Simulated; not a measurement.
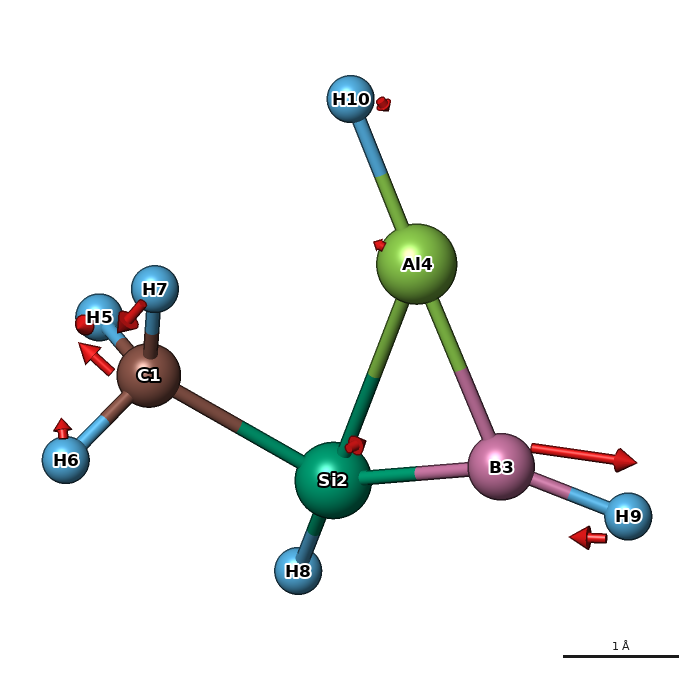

Arrows show the forces on the atoms, 10 Å of arrow for 1 eV/Å; forces under a tenth of the largest aren't drawn. Level of theory: r2SCAN-D4/def2-TZVPP.

### On which atom is the force largest, and how large is it?

On B3: 0.10 eV/Å.

### Which bond do the forces act along most?

B3–H9, now 1.188 Å: the forces pull its atoms together, so a first step downhill shortens it.

List the force components in the frame of the picture (x right, y up, z towards the viewer), in eV/Å.

| atom | Fx | Fy | Fz |
| --- | --- | --- | --- |
| C1 | −0.03 | 0.03 | 0.00 |
| Si2 | 0.02 | 0.01 | −0.01 |
| B3 | 0.09 | −0.01 | 0.04 |
| Al4 | −0.01 | 0.01 | 0.00 |
| H5 | −0.01 | −0.01 | 0.02 |
| H6 | 0.00 | 0.02 | 0.00 |
| H7 | −0.02 | −0.03 | −0.02 |
| H8 | −0.01 | 0.00 | 0.00 |
| H9 | −0.03 | 0.00 | −0.01 |
| H10 | 0.01 | −0.01 | −0.01 |

The r2SCAN-D4/def2-TZVPP single point behind this (10 atoms in its input) took 8.5 s on 2 threads of Arm Neoverse V1. Launch command: `dft run in.yaml --threads 2 --pin off --events-out ev --progress --plain --max-ram 4352MiB`. The host was shared with other jobs. The program was a development build.
